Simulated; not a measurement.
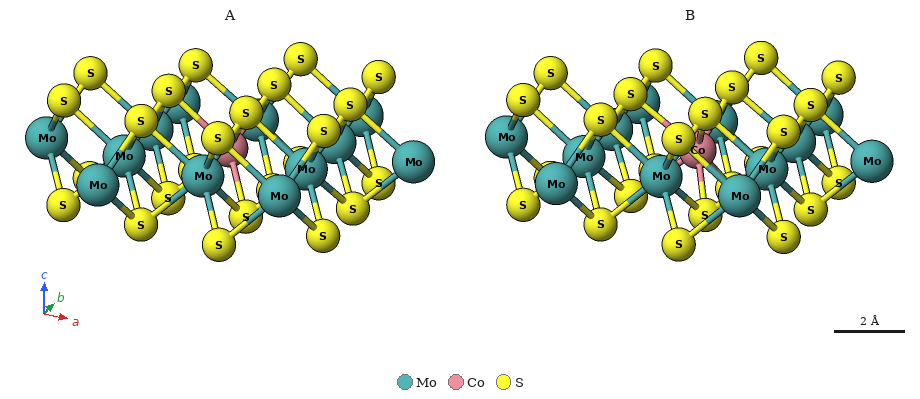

Two geometries of a slab of composition Mo$_{15}$CoS$_{32}$, drawn at one scale. One is the start of a relaxation, the other its converged end. Style: ball-and-stick. Shown: the atoms within 5.8 Å of the atom that moves most (axes of the cell of the calculation, outlined in the plane, without the vacuum (origin shifted)), slightly off an axis.

These are results of DFT, PBEsol, PAW, plane waves, not measurements. Settings: plane-wave cutoff 420 eV; k-point mesh 1 × 1 × 1; collinear spin; atoms relaxed in a fixed cell; force threshold 0.03 eV/Å; at most 80 steps.

Which of the two is the end point?

Structure B is the relaxed one. The largest move relative to the layer's centre is that of the Co atom, 0.25 Å within the plane. By element the largest moves are Co 0.25 Å, S 0.11 Å, Mo 0.06 Å. The cell doesn't change. Near-neighbour distances that change, for instance: Co–S 2.396 → 2.237 Å, Co–S 2.361 → 2.241 Å, Co–S 2.402 → 2.508 Å, Mo–S 2.303 → 2.387 Å. Among the angles between lasting bonds that change: S–Co–S 135.2° → 147.3°, S–Co–S 82.9° → 74.7°, S–Co–S 136.6° → 129.0°. Over 8 geometry steps the energy falls by 0.761 eV per cell of the calculation. Largest force component: 1.1 eV/Å at the start, 0.018 eV/Å at the end.

The PBEsol relaxation behind this (48 atoms in its input) needed 13 s on one NVIDIA GB200 GPU, with 8 threads of Arm Neoverse V2. The command was `dft run in.yaml --threads 8 --pin off --max-ram 118750MiB --runs-dir r --events-out ev --progress --plain --backend cuda --devices 0, --max-vram 170GiB`. The host was shared, so the time is rough. The program was a development build.
